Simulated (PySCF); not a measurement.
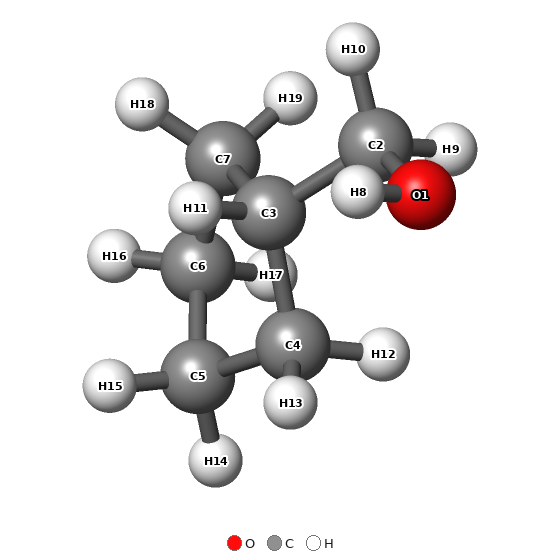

Structure of C₆H₁₂O, SMILES OCC1CCCC1.

GIAO shifts, KT3/pcSseg-2 in PySCF 2.14.0, at a PBE0-D3(BJ)/def2-TZVP geometry (no frequency check), against TMS for ¹³C and H₂O for ¹⁷O computed at the same level (¹⁷O: a single water molecule, while the usual scale starts at liquid water and gives values some tens of ppm lower). Gas phase, fully decoupled, line heights follow the number of nuclei, widths are arbitrary (no quadrupolar broadening); values of one conformer, averaged over nuclei that symmetry, rotation about single bonds or ring flips exchange, these motions taken as fast; other conformers aren't averaged in.

> How many ¹³C lines appear, and where?

4 signals.


```tsv
δ (ppm)	nuclei	atoms
75.6	1	C2
51.1	1	C3
34.0	2	C4, C7
31.6	2	C5, C6
```

> Which ¹⁷O signals does it give?

1 signal.


```csv
δ (ppm),nuclei,atoms
53.5,1,O1
```

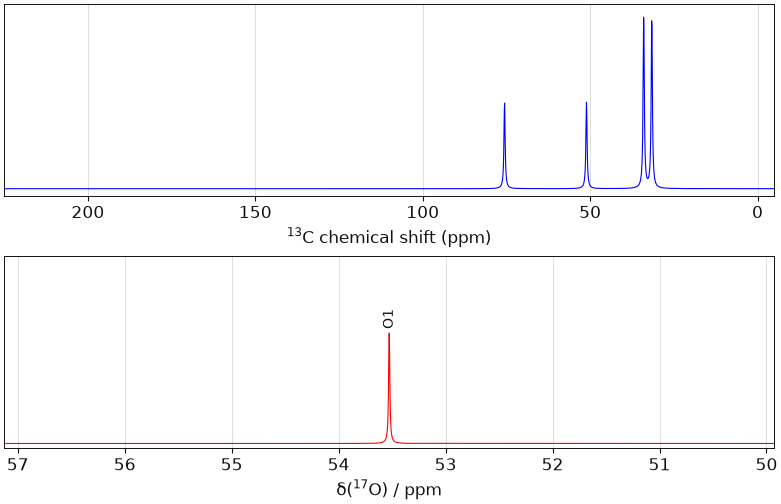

Cost: the KT3/pcSseg-2 NMR shielding run behind this (19 atoms in its input) took 3.5 min (wall time) on 2 threads of Intel Xeon at 2.5 GHz, with a peak memory of 2 GiB. The host was shared with other jobs, which can slow a run.
